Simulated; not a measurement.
# Scatterers in a linear C chain, part 2 of 4

Wanted: T(E), conductance and thermopower of the chain with each of a few defects.

DFT PBEsol, plane waves, PAW; relaxation of a chain's period (the session's first sound run).

So far, conductance of the lead as this run defines it (G₀): step 3 (bands of the perfect wire) 2.00.

### Step 4. Relaxation of the scattering region

This step: DFT PBEsol, plane waves, PAW; relaxation of a junction in a chain, ends held.

System of this step: linear C chain, one C replaced by Ir. The cell holds 16 atoms: 15 C and 1 Ir. Its edges and angles: a = 7.500 Å, b = 7.500 Å, c = 21.668 Å, α = 90.0°, β = 90.0°, γ = 90.0°. Regions: held atoms, 7 atoms (7 C); free atoms, 9 atoms (8 C and 1 Ir). Vacuum lies along a and b. The structure's axis is c.

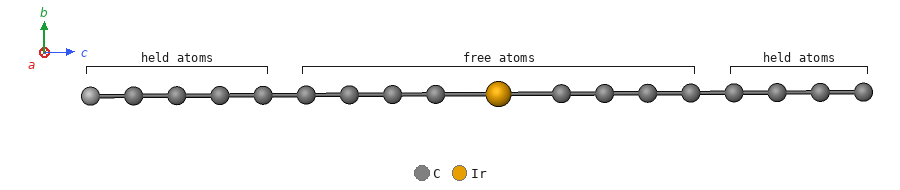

The cell of this step (carbon grey, iridium orange). Some periodic images of atoms are drawn too.

9 atoms at the defect are free to relax, while 7 stay where the perfect chain has them, so that the ends still repeat as a lead.

Input file input.yaml:

```yaml
crystal:
  lattice:
    - [7.5, 0.0, 0.0]
    - [0.0, 7.5, 0.0]
    - [0.0, 0.0, 21.6680740398]
  atoms:
    - { symbol: C, position: [0.5, 0.5, 0.0] }
    - { symbol: C, position: [0.5, 0.5, 0.059125219] }
    - { symbol: C, position: [0.5, 0.5, 0.118250438] }
    - { symbol: C, position: [0.5, 0.5, 0.177375658] }
    - { symbol: C, position: [0.5, 0.5, 0.236500877] }
    - { symbol: C, position: [0.5, 0.5, 0.295626096] }
    - { symbol: C, position: [0.5, 0.5, 0.354751315] }
    - { symbol: C, position: [0.5, 0.5, 0.413876534] }
    - { symbol: Ir, position: [0.5, 0.5, 0.5], spin: 1.0 }
    - { symbol: C, position: [0.5, 0.5, 0.586123466] }
    - { symbol: C, position: [0.5, 0.5, 0.645248685] }
    - { symbol: C, position: [0.5, 0.5, 0.704373904] }
    - { symbol: C, position: [0.5, 0.5, 0.763499123] }
    - { symbol: C, position: [0.5, 0.5, 0.822624342] }
    - { symbol: C, position: [0.5, 0.5, 0.881749562] }
    - { symbol: C, position: [0.5, 0.5, 0.940874781] }
magnetization:
  spin_polarized: true
kpoints:
  mp_grid: { grid: [1, 1, 3] }
scf:
  occupations: { method: fermi_dirac, width: 0.05 }
hamiltonian:
  xc: pbesol
relax:
  constraints: [{ sites: [0, 1, 2, 3, 13, 14, 15] }]
  f_tol: 0.03
  max_steps: 40
```

Started as:

```bash
$ dft run input.yaml --threads 4 --pin off --max-ram 8192MiB --backend cpu --events-out ev --progress --plain --runs-dir out
```

Numbers of over 12 decimals in the logs are rounded to 6 here.

The log of the run:

```text
[...]
Crystal: 16 atoms, lattice volume = 1218.829 Å³
Basis set: ecut = 420 eV, 23913 PW (Γ), exchange–correlation on 108×108×300 points (8 copies of the dense FFT grid, shifted against one another)
Bands: 55, of which v1, the nominal top of the filled ones, is band 39 counted from 1 (38 counted from 0)
Symmetry: 16 space group operations
[...]
k-points: 2 of 3
[...]
Starting moments: Σ|m| = 1 μB on 1 of 16 sites
[...]
SCF iter   1: F=—  HF=-15489.422001 eV  |F-HF|=—  |Δ(HF+E_count)|=         —  Δρ=2.73e-2 (↑2.61e-2 ↓2.73e-2)  dr2=5.02e1  dr2_m=2.45e-1  M=1.498 μB ∫|m|=1.507 μB  β_m=0.30  ethr=3.10e-3  ⟨swp⟩=5.8  Hψ=949  notcnv=0  defer=15
[...]
spin=Collinear: LDOS preconditioning applied to the charge; magnetization (m = ρ↑ − ρ↓) channel mixes plain (no charge-response kernel on spin).
SCF iter   2: F=—  HF=-15483.176633 eV  |F-HF|=—  |Δ(HF+E_count)|=    6.25e0  Δρ=1.79e-2 (↑1.66e-2 ↓1.79e-2)  dr2=2.00e1  dr2_m=1.76e-1  M=2.012 μB ∫|m|=2.015 μB  β_m=0.59  ethr=3.10e-3  ⟨swp⟩=2.0  Hψ=424  notcnv=0  defer=36
[...]
SCF iter  15: F=-15477.633489 eV  HF=-15477.633490 eV  |F-HF|=4.80e-7  |Δ(HF+E_count)|=   3.32e-6  Δρ=1.01e-5 (↑4.39e-6 ↓1.01e-5)  dr2=1.02e-6  dr2_m=3.05e-7  M=1.023 μB ∫|m|=1.725 μB  ethr=5.97e-9  ⟨swp⟩=2.0  Hψ=716  notcnv=0
SCF 1 converged in 15 iterations: F = -15477.633489 eV  dr2 = 1.02e-6
[...]
relax step   1: F+E_penalty+E_count = -15477.63348926 eV  Δ(F+E_penalty+E_count) = +0.000e0 eV  max|allowed force component| = 7.067e-1 eV/Å  Δτ_max = 0.0000 Å  (15 SCF iters, dr2 threshold 2.25e-5 eV, accepted)
[...]
Starting moments: Σ|m| = 1 μB on 1 of 16 sites; this step starts from the density that it was given
[...]
SCF iter   1: F=—  HF=-15477.643714 eV  |F-HF|=—  |Δ(HF+E_count)|=         —  Δρ=4.32e-4 (↑4.32e-4 ↓4.32e-4)  dr2=8.65e-3  dr2_m=2.05e-5  M=1.028 μB ∫|m|=1.733 μB  β_m=0.65  ethr=1.25e-5  ⟨swp⟩=2.0  Hψ=668  notcnv=0  defer=28
[...]
spin=Collinear: Resta preconditioning applied to the charge; magnetization (m = ρ↑ − ρ↓) channel mixes plain (no charge-response kernel on spin).
SCF iter   2: F=—  HF=-15477.645381 eV  |F-HF|=—  |Δ(HF+E_count)|=   1.67e-3  Δρ=3.73e-4 (↑3.62e-4 ↓3.73e-4)  dr2=2.51e-2  dr2_m=1.79e-5  M=1.016 μB ∫|m|=1.728 μB  β_m=0.26  ethr=1.12e-5  ⟨swp⟩=2.0  Hψ=380  notcnv=0  defer=28  recentre
[...]
SCF iter  10: F=-15477.641727 eV  HF=-15477.641730 eV  |F-HF|=3.23e-6  |Δ(HF+E_count)|=   4.65e-7  Δρ=7.35e-6 (↑3.63e-6 ↓7.35e-6)  dr2=3.49e-6  dr2_m=8.96e-8  M=1.026 μB ∫|m|=1.744 μB  ethr=3.92e-9  ⟨swp⟩=2.0  Hψ=612  notcnv=0
SCF 2 converged in 10 iterations: F = -15477.641727 eV  dr2 = 3.49e-6
relax step   2: F+E_penalty+E_count = -15477.64172693 eV  Δ(F+E_penalty+E_count) = -8.238e-3 eV  max|allowed force component| = 1.917e-1 eV/Å  Δτ_max = 0.0099 Å  (10 SCF iters, dr2 threshold 3.12e-5 eV, accepted)
SCF iter   1: F=—  HF=-15477.642232 eV  |F-HF|=—  |Δ(HF+E_count)|=         —  Δρ=8.56e-5 (↑8.56e-5 ↓8.35e-5)  dr2=3.83e-4  dr2_m=1.61e-6  M=1.028 μB ∫|m|=1.747 μB  β_m=0.65  ethr=1.84e-6  ⟨swp⟩=4.0  Hψ=520  notcnv=0  defer=28
[...]
SCF iter   6: F=-15477.642118 eV  HF=-15477.642119 eV  |F-HF|=1.41e-7  |Δ(HF+E_count)|=   3.54e-7  Δρ=3.39e-6 (↑3.39e-6 ↓2.44e-6)  dr2=2.51e-7  dr2_m=2.50e-8  M=1.028 μB ∫|m|=1.749 μB  ethr=2.98e-9  ⟨swp⟩=3.0  Hψ=524  notcnv=0
SCF 3 converged in 6 iterations: F = -15477.642118 eV  dr2 = 2.51e-7
relax step   3: F+E_penalty+E_count = -15477.64211842 eV  Δ(F+E_penalty+E_count) = -3.915e-4 eV  max|allowed force component| = 2.253e-2 eV/Å  Δτ_max = 0.0017 Å  (6 SCF iters, dr2 threshold 2.30e-6 eV, accepted)
[...]
SCF iter   7: F=-15477.642119 eV  HF=-15477.642119 eV  |F-HF|=1.56e-10  |Δ(HF+E_count)|=   8.25e-9  Δρ=2.93e-7 (↑2.93e-7 ↓2.81e-7)  dr2=1.18e-9  dr2_m=6.31e-10  M=1.028 μB ∫|m|=1.750 μB  ethr=5.73e-12  ⟨swp⟩=1.0  Hψ=687  notcnv=0
SCF 4 converged in 7 iterations: F = -15477.642119 eV  dr2 = 1.18e-9
relax step   4: F+E_penalty+E_count = -15477.64211860 eV  Δ(F+E_penalty+E_count) = -1.787e-7 eV  max|allowed force component| = 2.354e-2 eV/Å  Δτ_max = 0.0000 Å  (7 SCF iters, accepted)
SCF converged after 7 iterations
Magnetization: 1.0281 μB (39.0141 up, 37.9859 down)
Absolute magnetization: 1.7504 μB (∫|ρ↑−ρ↓|, with the PAW one-centre terms)
[...]
Per-site moments (μB) at R_I (Å): [(0.00974973, 0.528466), (-0.013550, 0.528466), (0.00999512, 0.528466), (-0.014101, 0.527229), (0.010576, 0.524943), (-0.015332, 0.524943), (0.012757, 0.528430), (-0.020701, 0.528430), (0.608967, 0.773453), (-0.020701, 0.528430), (0.012757, 0.528430), (-0.015332, 0.524943), (0.010576, 0.524943), (-0.014101, 0.527229), (0.00999512, 0.528466), (-0.013550, 0.528466)]
Free energy (F): -15477.642119 eV
[...]
Internal energy: -15477.602760 eV  (E = F + TS)
E sigma→0 (E₀):  -15477.622439 eV
Entropy (-TS):   -0.039358 eV (-2.460 meV/atom)
Fermi energy:    -3.839688 eV
[...]
--- Forces (eV/Å), atoms counted from 1 ---
  atom   1  C      0.00000000     0.00000000     0.00000000
  atom   2  C     -0.00000000     0.00000000    -0.05820646
  atom   3  C      0.00000000     0.00000000     0.13707404
  atom   4  C      0.00000000     0.00000000    -0.47131635
  atom   5  C      0.00000000     0.00000000     0.01875562
  atom   6  C      0.00000000     0.00000000    -0.01470384
  atom   7  C      0.00000000     0.00000000     0.02353830
  atom   8  C      0.00000000     0.00000000    -0.01430245
  atom   9  Ir     0.00000000    -0.00000000     0.00000000
  atom  10  C      0.00000000     0.00000000     0.01430245
  atom  11  C      0.00000000     0.00000000    -0.02353830
  atom  12  C      0.00000000     0.00000000     0.01470384
  atom  13  C      0.00000000     0.00000000    -0.01875562
  atom  14  C      0.00000000     0.00000000     0.47131635
  atom  15  C      0.00000000     0.00000000    -0.13707404
  atom  16  C     -0.00000000     0.00000000     0.05820646
  max |Σ_I F_I| component: 6.94e-18 eV/Å
--- Relaxed structure (4 steps of the walk, 4 accepted, 0 SCFs on fresh bases) ---
  F+E_penalty+E_count = -15477.64211860 eV   max|allowed force component| = 2.354e-2 eV/Å
  atoms:
    - { symbol: C, position: [0.5, 0.5, 0.0] }
    - { symbol: C, position: [0.5, 0.5, 0.059125219] }
    - { symbol: C, position: [0.5, 0.5, 0.118250438] }
    - { symbol: C, position: [0.5, 0.5, 0.177375658] }
    - { symbol: C, position: [0.5, 0.5, 0.236362] }
    - { symbol: C, position: [0.5, 0.5, 0.295093] }
    - { symbol: C, position: [0.5, 0.5, 0.354344] }
    - { symbol: C, position: [0.5, 0.5, 0.413465] }
    - { symbol: Ir, position: [0.5, 0.5, 0.500000] }
    - { symbol: C, position: [0.5, 0.5, 0.586535] }
    - { symbol: C, position: [0.5, 0.5, 0.645656] }
    - { symbol: C, position: [0.5, 0.5, 0.704907] }
    - { symbol: C, position: [0.5, 0.5, 0.763638] }
    - { symbol: C, position: [0.5, 0.5, 0.822624342] }
    - { symbol: C, position: [0.5, 0.5, 0.881750] }
    - { symbol: C, position: [0.5, 0.5, 0.940875] }
```

Elapsed: 28 s, on 4 threads of Arm Neoverse V2, shared host; peak memory 1.8 GiB.

The steps of the relaxation:

```csv
step,energy less that of the first step (eV),largest force component (eV/Å)
1,0.0000,0.7067
2,-0.0082,0.1917
3,-0.0086,0.0225
4,-0.0086,0.0235
```

Forces are held to the 16 operations that the run works with; a distortion that breaks them can't arise in this run.

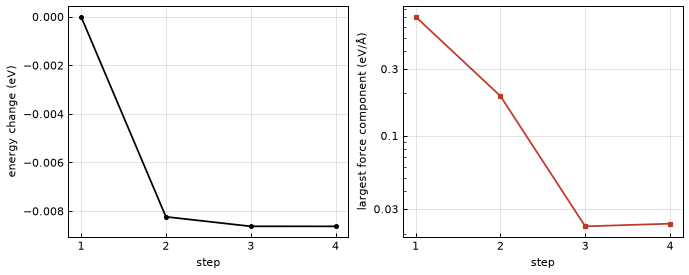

Energy and largest force along the relaxation.

The atoms that moved most (Å):

```csv
atom,dx,dy,dz,length
C6,0.000,0.000,-0.012,0.012
C12,0.000,0.000,0.012,0.012
C8,0.000,0.000,-0.009,0.009
C10,0.000,0.000,0.009,0.009
C7,0.000,0.000,-0.009,0.009
C11,0.000,0.000,0.009,0.009
```

This step gave:

```
energy at zero smearing : -15477.6224 eV
total moment            : 1.028 μB
absolute moment         : 1.750 μB
```

Site moment by atom:

```csv
atom,site moment (μB)
C1,0.010
C2,-0.014
C3,0.010
C4,-0.014
C5,0.011
C6,-0.015
C7,0.013
C8,-0.021
Ir9,0.609
C10,-0.021
C11,0.013
C12,-0.015
C13,0.011
C14,-0.014
C15,0.010
C16,-0.014
```

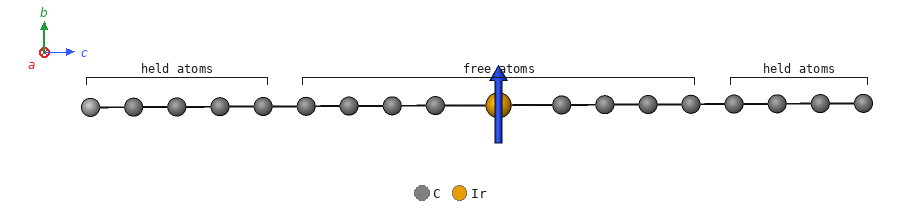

Site moment as arrows, the longest 0.609 μB. Up and down stand for the sign. Arrows give size and sign along the axis of quantisation, drawn up and down the page. Some periodic images of atoms are drawn too.

The largest force component on a free atom ends at 0.024 eV/Å, under the limit of 0.03. Ir ends nearest to C at 1.88 Å and C at 1.88 Å; its sphere holds +0.61 μB.

(Continued in part 3 of 4.)

[Logs are printed without paths, hosts, clocks, repeated set-up lines and the standing remarks that a program may print on its own settings, such as how far it seeks lower states.]

[Hosts, paths, dates, database ids (printed as entryN), source tags and the programs' standing remarks are cut or masked in the printed files.]
